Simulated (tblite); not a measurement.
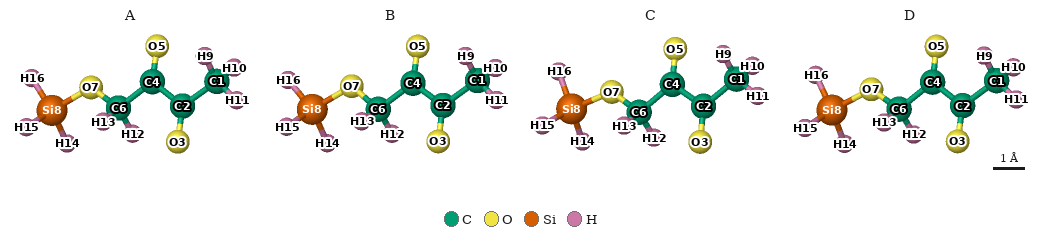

4 geometries from one relaxation of C₄H₈O₃Si, in shuffled order. Style: ball-and-stick. Shown at a tilt.

All numbers below come from GFN2-xTB geometry optimisation, gas phase in tblite 0.8.0. 

Question: Put them in the order of the run, from the start to the converged end.

Answer: B, A, D, C. They are steps 0, 8, 22, 49, at +22.1 kJ/mol, +4.89 kJ/mol, +1.46 kJ/mol relative to the last. After 49 geometry steps the energy has fallen by 22.1 kJ/mol. The atom that moves furthest after the best rigid fit is H16 (0.47 Å). By element the largest moves are H 0.47 Å, O 0.20 Å, C 0.11 Å, Si 0.03 Å. Near-neighbour distances that change, for instance: Si8–H16 1.493 → 1.451 Å, C6–O7 1.415 → 1.381 Å, C4–O5 1.236 → 1.202 Å, C2–C4 1.514 → 1.544 Å. Among the angles between lasting bonds that change: C6–O7–Si8 118.4° → 129.7°, O7–Si8–H16 110.2° → 99.1°, H12–C6–H13 111.0° → 106.6°. Cost: 0.55 s on 1 thread of Arm Neoverse N1, with other jobs on the host.
